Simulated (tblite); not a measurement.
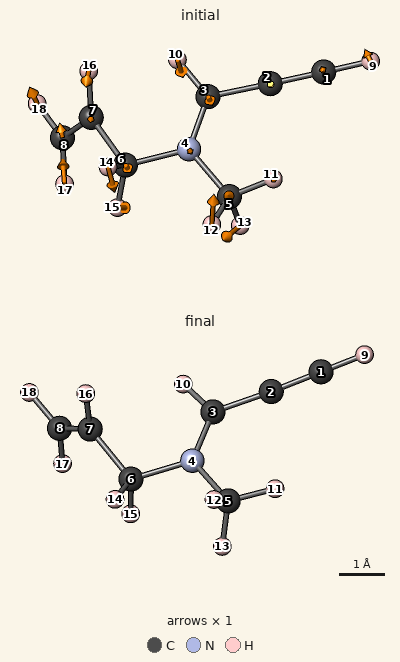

The structure of C$_{7}$H$_{10}$N (charge +1) before (top) and after (bottom) a relaxation, at one scale. The orange arrows give the displacements, at their true length.

Style: ball-and-stick. Shown at a tilt.

The calculation used GFN2-xTB geometry optimisation, gas phase in tblite 0.8.0. 

**What changed between the two?**

Over 135 geometry steps the energy falls by 49.0 kJ/mol. H13 moves most after the best rigid fit: 0.97 Å. By element the largest moves are H 0.97 Å, C 0.36 Å, N 0.15 Å. Near-neighbour distances that change, for instance: C6–H14 1.136 → 1.095 Å, C3–H10 1.121 → 1.087 Å, C2–C3 1.428 → 1.394 Å, C7–C8 1.352 → 1.320 Å. Bond angles that change, for instance: C6–C7–C8 113.4° → 123.6°, C6–C7–H16 124.1° → 115.3°, H17–C8–H18 124.5° → 116.2°. Groups turn about N4–C6 by about 35°, N4–C5 by about 30°.

Time and hardware: the GFN2-xTB geometry optimisation behind this (18 atoms in its input) took 2 s on one thread of Intel Xeon at 2.7 GHz, with a peak memory of 0.18 GiB. The host was shared, so the time is rough.
